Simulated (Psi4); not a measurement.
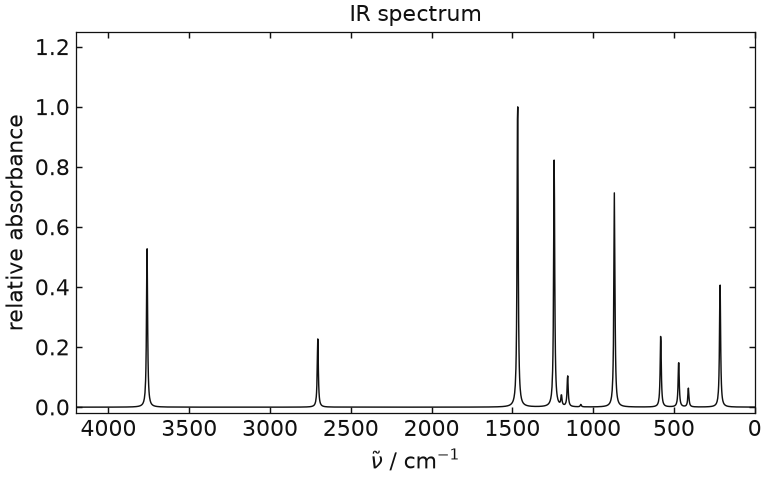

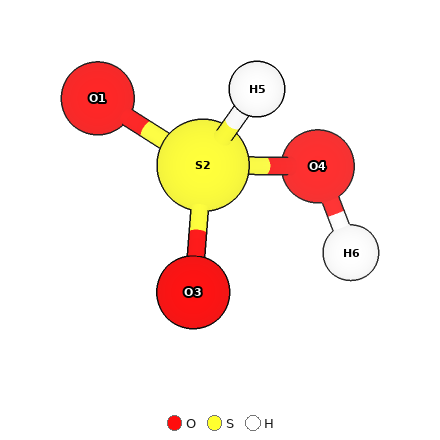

Infrared spectrum of H₂SO₃, SMILES O=[SH](=O)O. Unscaled harmonic wavenumbers and double-harmonic intensities, M06-2X/6-31G(d) with Psi4 1.11, at a geometry relaxed at this level, isolated molecule. Lorentzian lines of 8 cm⁻¹ full width. Close modes add up in the curve.

Question: Which is the highest mode?

Answer: 3761.3 cm⁻¹ (155.6 km/mol).

Question: Which lines are the most intense?

Answer: 1467.6 cm⁻¹ (300.5 km/mol), 1241.4 cm⁻¹ (238.4 km/mol) and 868.5 cm⁻¹ (210.6 km/mol).

Question: List the modes.

Answer:
```
  cm⁻¹  km/mol
 214.6   121.6
 410.7    18.1
 470.8    44.8
 581.9    69.8
 868.5   210.6
1076.3     2.4
1158.0    30.0
1196.6    10.1
1241.4   238.4
1467.6   300.5
2704.5    65.8
3761.3   155.6
```

Caveats: double-zeta basis.

Time and hardware: the Psi4 run behind this (6 atoms in its input) took 4.6 min on one thread of Intel Xeon Platinum 8259CL (Skylake/Cascade Lake). Command: `psi4 -n 1 calc.in calc.out`. The host was shared with other jobs, which can slow a run.
